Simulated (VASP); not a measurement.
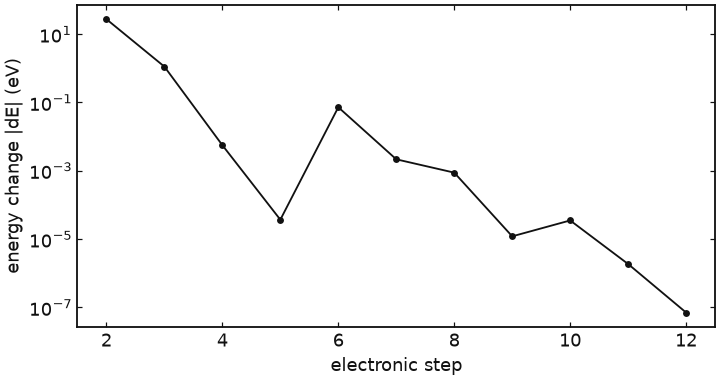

The plot shows the electronic steps of a calculation: energy change |dE|.

BeS (2 atoms in the cell), run with VASP.

INCAR
```
ENCUT = 520.000000
SIGMA = 0.010000
EDIFF = 1.00e-07
ALGO = Normal
PREC = Accurate
IBRION = -1
ISIF = 2
ISMEAR = 0
NBANDS = 11
NELM = 120
NSW = 0
LASPH = .TRUE.
LCHARG = .FALSE.
LWAVE = .FALSE.
LREAL = .FALSE.
GGA = RP
```

KPOINTS
```
KPOINTS created by Atomic Simulation Environment
0
Gamma
10 10 10
0 0 0
```

POSCAR
```
Be S
 1.0000000000000000
     0.0000000000000000    2.3288836828999999    2.3288836828999999
     2.3288836828999999    0.0000000000000000    2.3288836828999999
     2.3288836828999999    2.3288836828999999    0.0000000000000000
 Be  S
   1   1
Cartesian
  0.0000000000000000  0.0000000000000000  0.0000000000000000
  2.3288836828999999  2.3288836828999999  2.3288836828999999
```

Question: Was self-consistency reached?

Answer: It converged, after 12 steps. The energy change falls unevenly and jumps up by a factor of two or more twice on the way down, most sharply at step 6 (by about 3 orders of magnitude). The jump at step 6 comes where the charge density, held fixed for the first 5 steps, starts to be updated.

Question: Read the energy change at the first and at the last step drawn.

Answer: It starts near 30 and ends near 7 × 10⁻⁸ eV.

Time and hardware: the VASP run behind this (2 atoms in its input) took 6.4 s on one MPI rank of Intel Xeon Platinum 8488C. Launch command: `mpirun -np 1 vasp_std`. The host was shared with other jobs.
